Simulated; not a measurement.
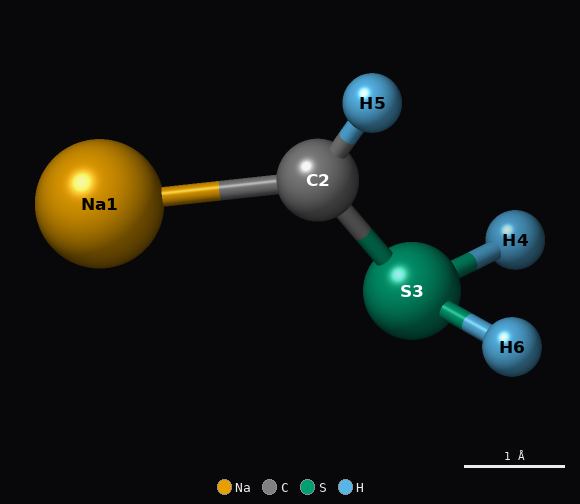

Orthographic view with a scale bar. The geometry was computed by an optimisation with PBE0-D4/def2-TZVP. No frequency run is at hand to confirm it as a minimum.

Write Cartesian coordinates in Å in the frame of the picture: x to the right, y up, z towards the viewer, origin at the mean of the atomic positions.

```xyz
6
CH3NaS
Na  -2.74   0.24   0.11
C   -0.54   0.48   0.31
S    0.41  -0.64  -0.43
H    1.45  -0.13  -1.21
H    0.01   1.25   0.85
H    1.41  -1.20   0.37
```

Time and hardware: the PBE0-D4/def2-TZVP run behind this (6 atoms in its input) took 18 s on 2 threads of Arm Neoverse V1. The host was shared, so the time is rough. The program was a development build.
